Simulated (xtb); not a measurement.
## Run report: C$_{3}$H$_{7}$FSi, geometry relaxation (part 1 of 2)

System: C$_{3}$H$_{7}$FSi.
Method: GFN2-xTB (xtb 6.7.1).

The geometry was optimised with GFN2-xTB.

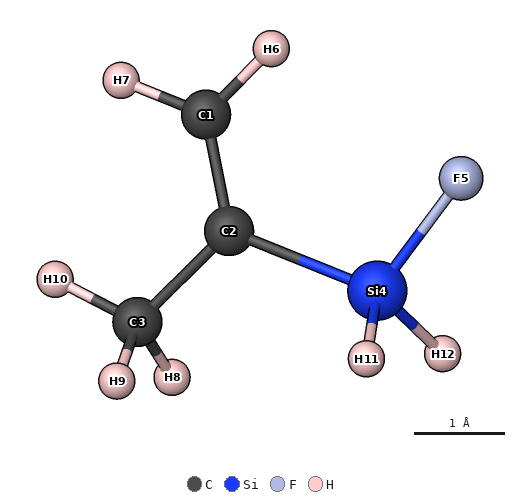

The input geometry (ball-and-stick view, seen at a tilt; atoms are numbered from 1 in the order of the input). Bond lengths as drawn: C–C 1.33 to 1.50 Å, C–H 1.08 to 1.09 Å, C–Si 1.88 Å, F–Si 1.61 Å and H–Si 1.46 Å.

### Input file (mol.sdf)
```

     RDKit          3D

 12 11  0  0  0  0  0  0  0  0999 V2000
    0.2484    1.5508   -0.2701 C   0  0  0  0  0  0  0  0  0  0  0  0
    0.1478    0.2631    0.0374 C   0  0  0  0  0  0  0  0  0  0  0  0
    1.0952   -0.3825    1.0050 C   0  0  0  0  0  0  0  0  0  0  0  0
   -1.1798   -0.8441   -0.7106 Si  0  0  0  0  0  4  0  0  0  0  0  0
   -2.0755    0.0508   -1.7076 F   0  0  0  0  0  0  0  0  0  0  0  0
   -0.4268    2.0231   -0.9635 H   0  0  0  0  0  0  0  0  0  0  0  0
    1.0098    2.1865    0.1582 H   0  0  0  0  0  0  0  0  0  0  0  0
    0.5457   -0.8033    1.8460 H   0  0  0  0  0  0  0  0  0  0  0  0
    1.6283   -1.1997    0.5209 H   0  0  0  0  0  0  0  0  0  0  0  0
    1.8219    0.3331    1.3846 H   0  0  0  0  0  0  0  0  0  0  0  0
   -0.6201   -1.8926   -1.5545 H   0  0  0  0  0  0  0  0  0  0  0  0
   -2.1181   -1.3406    0.2883 H   0  0  0  0  0  0  0  0  0  0  0  0
  2  1  2  0
  3  2  1  0
  4  2  1  0
  5  4  1  0
  6  1  1  0
  7  1  1  0
  8  3  1  0
  9  3  1  0
 10  3  1  0
 11  4  1  0
 12  4  1  0
M  END
$$$$
```

Hardware: 1 thread of Arm Neoverse V1, 24 GiB of memory available, shared host.

Launch command:
```bash
xtb mol.sdf --gfn 2 --uhf 0 -o > out.txt
```

### Output
```
* xtb version 6.7.1
   ID    Z sym.   atoms
    1    6 C      1-3
    2   14 Si     4
    3    9 F      5
    4    1 H      6-12

           -------------------------------------------------
          |                Calculation Setup                |
           -------------------------------------------------

          program call               : xtb mol.sdf --gfn 2 --uhf 0 -o
          coordinate file            : mol.sdf
          omp threads                :                     1

           -------------------------------------------------
          |                 G F N 2 - x T B                 |
           -------------------------------------------------

      * Hamiltonian:
        H0-scaling (s, p, d)           1.850000    2.230000    2.230000
        zeta-weighting                 0.500000
      * Dispersion:
        s8                             2.700000
        a1                             0.520000
        a2                             5.000000
        s9                             5.000000
      * Repulsion:
        kExp                           1.500000    1.000000
        rExp                           1.000000
      * Coulomb:
        alpha                          2.000000
        third order                    shell-resolved
        anisotropic                    true
        a3                             3.000000
        a5                             4.000000
        cn-shift                       1.200000
        cn-exp                         4.000000
        max-rad                        5.000000

          ...................................................
          :                      SETUP                      :
          :.................................................:
          :  # basis functions                  33          :
          :  # atomic orbitals                  32          :
          :  # shells                           18          :
          :  # electrons                        30          :
          :  max. iterations                   250          :
          :  Hamiltonian                  GFN2-xTB          :
          :  restarted?                      false          :
          :  GBSA solvation                  false          :
          :  PC potential                    false          :
          :  electronic temp.          300.0000000     K    :
          :  accuracy                    1.0000000          :
          :  -> integral cutoff          0.2500000E+02      :
          :  -> integral neglect         0.1000000E-07      :
          :  -> SCF convergence          0.1000000E-05 Eh   :
          :  -> wf. convergence          0.1000000E-03 e    :
          :  Broyden damping             0.4000000          :
          :  net charge                          0          :
          :  unpaired electrons                  0          :
          ...................................................

 iter      E             dE          RMSdq      gap      omega  full diag
   1    -16.6176050 -0.166176E+02  0.515E+00    4.80       0.0  T
   2    -16.6757240 -0.581190E-01  0.255E+00    4.66       1.0  T
   3    -16.6755249  0.199077E-03  0.172E+00    4.57       1.0  T
   4    -16.6814638 -0.593888E-02  0.100E+00    4.70       1.0  T
   5    -16.6803849  0.107894E-02  0.624E-01    4.65       1.0  T
   6    -16.6818115 -0.142664E-02  0.227E-01    4.69       1.0  T
   7    -16.6820337 -0.222219E-03  0.825E-02    4.68       1.0  T
   8    -16.6820338 -0.726375E-07  0.244E-02    4.68       1.2  T
   9    -16.6820355 -0.166578E-05  0.621E-03    4.68       4.7  T
  10    -16.6820354  0.624257E-07  0.430E-03    4.68       6.7  T
  11    -16.6820355 -0.656967E-07  0.182E-03    4.68      15.9  T
  12    -16.6820355 -0.116562E-07  0.287E-04    4.68     100.6  T
  13    -16.6820355 -0.305395E-09  0.144E-04    4.68     200.4  T

   *** convergence criteria satisfied after 13 iterations ***

         #    Occupation            Energy/Eh            Energy/eV
      -------------------------------------------------------------
         1        2.0000           -0.8420607             -22.9136
       ...           ...                  ...                  ...
         9        2.0000           -0.4894923             -13.3198
        10        2.0000           -0.4867850             -13.2461
        11        2.0000           -0.4785138             -13.0210
        12        2.0000           -0.4441116             -12.0849
        13        2.0000           -0.4362188             -11.8701
        14        2.0000           -0.4009126             -10.9094
        15        2.0000           -0.4007546             -10.9051 (HOMO)
        16                         -0.2286495              -6.2219 (LUMO)
        17                         -0.1850597              -5.0357
        18                         -0.1663176              -4.5257
        19                         -0.1173418              -3.1930
        20                         -0.0317674              -0.8644
       ...                                ...                  ...
        32                          0.8847136              24.0743
      -------------------------------------------------------------
                  HL-Gap            0.1721050 Eh            4.6832 eV
             Fermi-level           -0.3147020 Eh           -8.5635 eV

 SCC (total)                   0 d,  0 h,  0 min,  0.006 sec
 SCC setup                      ...        0 min,  0.000 sec (  1.124%)
 Dispersion                     ...        0 min,  0.000 sec (  0.840%)
 classical contributions        ...        0 min,  0.000 sec (  0.163%)
 integral evaluation            ...        0 min,  0.001 sec ( 12.999%)
 iterations                     ...        0 min,  0.003 sec ( 57.337%)
 molecular gradient             ...        0 min,  0.001 sec ( 26.025%)
 printout                       ...        0 min,  0.000 sec (  1.276%)

         :::::::::::::::::::::::::::::::::::::::::::::::::::::
         ::                     SUMMARY                     ::
         :::::::::::::::::::::::::::::::::::::::::::::::::::::
         :: total energy             -16.483663605267 Eh    ::
         :: gradient norm              0.000228991241 Eh/a0 ::
         :: HOMO-LUMO gap              4.683216531568 eV    ::
         ::.................................................::
         :: SCC energy               -16.682024511242 Eh    ::
         :: -> isotropic ES            0.027931020729 Eh    ::
         :: -> anisotropic ES          0.002519547247 Eh    ::
         :: -> anisotropic XC          0.007068031142 Eh    ::
         :: -> dispersion             -0.006848644722 Eh    ::
         :: repulsion energy           0.198360905975 Eh    ::
         :: add. restraining           0.000000000000 Eh    ::
         :: total charge               0.000000000000 e     ::
         :::::::::::::::::::::::::::::::::::::::::::::::::::::

      -----------------------------------------------------------
     |                   =====================                   |
     |                        A N C O P T                        |
     |                   =====================                   |
     |               Approximate Normal Coordinate               |
     |                Rational Function Optimizer                |
      -----------------------------------------------------------

          ...................................................
          :                      SETUP                      :
          :.................................................:
          :   optimization level            normal          :
          :   max. optcycles                   200          :
          :   ANC micro-cycles                  20          :
          :   degrees of freedom                30          :
          :.................................................:
          :   RF solver                   davidson          :
          :   write xtbopt.log                true          :
          :   linear?                        false          :
          :   energy convergence         0.5000000E-05 Eh   :
          :   grad. convergence          0.1000000E-02 Eh/α :
          :   maximum RF displ.          1.0000000          :
          :   Hlow (freq-cutoff)         0.1000000E-01      :
          :   Hmax (freq-cutoff)         5.0000000          :
          :   S6 in model hess.         20.0000000          :
          ...................................................

generating ANC from exact Hessian ...
Using Lindh-Hessian (1995)
 Shifting diagonal of input Hessian by    7.5881888695536592E-003
 Lowest  eigenvalues of input Hessian
    0.000000    0.000000    0.000000    0.000000    0.000000    0.000000
    0.010000    0.013623    0.015864    0.016547    0.019303    0.024003
    0.031990    0.033187    0.048027    0.061861    0.068302    0.074364
 Highest eigenvalues
    1.108039    1.137386    1.157314    1.394494    1.623083    1.854496

........................................................................
.............................. CYCLE    1 ..............................
........................................................................

 iter      E             dE          RMSdq      gap      omega  full diag
   1    -16.6820355 -0.166820E+02  0.136E-05    4.68       0.0  T
   2    -16.6820355 -0.284217E-13  0.813E-06    4.68    3550.7  T
   3    -16.6820355  0.117240E-12  0.437E-06    4.68    6603.4  T
     SCC iter.                  ...        0 min,  0.001 sec
     gradient                   ...        0 min,  0.001 sec
 * total energy  :   -16.4836636 Eh     change       -0.6853540E-10 Eh
   gradient norm :     0.0002290 Eh/α   predicted     0.0000000E+00 (-100.00%)
   displ. norm   :     0.0024603 α      lambda       -0.1184569E-06
   maximum displ.:     0.0013784 α      in ANC's #3, #4, #7, ...

   *** GEOMETRY OPTIMIZATION CONVERGED AFTER 1 ITERATIONS ***

------------------------------------------------------------------------
 total energy gain   :        -0.0000000 Eh       -0.0000 kcal/mol
 total RMSD          :         0.0000000 a0        0.0000 Å
 total power (kW/mol):        -0.0000002 (step)   -0.0000 (real)
------------------------------------------------------------------------

 ANCopt (total)                0 d,  0 h,  0 min,  0.005 sec
 optimizer setup                ...        0 min,  0.000 sec (  1.480%)
 model hessian                  ...        0 min,  0.001 sec ( 19.429%)
 ANC generation                 ...        0 min,  0.000 sec (  4.173%)
 coordinate transformation      ...        0 min,  0.000 sec (  0.184%)
 single point calculation       ...        0 min,  0.003 sec ( 70.030%)
 optimization log               ...        0 min,  0.000 sec (  1.387%)
 hessian update                 ...        0 min,  0.000 sec (  0.022%)
 rational function              ...        0 min,  0.000 sec (  2.056%)

================
 final structure:
================
 xtb: 6.7.1 (unknown-commit)

 12 11  0     0  0            999 V2000
    0.2484    1.5508   -0.2701 C   0  0  0  0  0  0  0  0  0  0  0  0
    0.1478    0.2631    0.0374 C   0  0  0  0  0  0  0  0  0  0  0  0
    1.0952   -0.3825    1.0050 C   0  0  0  0  0  0  0  0  0  0  0  0
   -1.1798   -0.8441   -0.7106 Si  0  0  0  0  0  4  0  0  0  0  0  0
   -2.0755    0.0508   -1.7076 F   0  0  0  0  0  0  0  0  0  0  0  0
   -0.4268    2.0231   -0.9635 H   0  0  0  0  0  0  0  0  0  0  0  0
    1.0098    2.1865    0.1582 H   0  0  0  0  0  0  0  0  0  0  0  0
    0.5457   -0.8033    1.8460 H   0  0  0  0  0  0  0  0  0  0  0  0
    1.6283   -1.1997    0.5209 H   0  0  0  0  0  0  0  0  0  0  0  0
    1.8219    0.3331    1.3846 H   0  0  0  0  0  0  0  0  0  0  0  0
   -0.6201   -1.8926   -1.5545 H   0  0  0  0  0  0  0  0  0  0  0  0
   -2.1181   -1.3406    0.2883 H   0  0  0  0  0  0  0  0  0  0  0  0
  2  1  2  0  0  0  0
  3  2  1  0  0  0  0
  4  2  1  0  0  0  0
  5  4  1  0  0  0  0
  6  1  1  0  0  0  0
  7  1  1  0  0  0  0
  8  3  1  0  0  0  0
  9  3  1  0  0  0  0
 10  3  1  0  0  0  0
 11  4  1  0  0  0  0
 12  4  1  0  0  0  0
M  END
$$$$
```

The xtb run behind this (12 atoms in its input) took 0.03 s (wall time) on one thread of Arm Neoverse V1. The machine was shared with other jobs, which can slow a run.
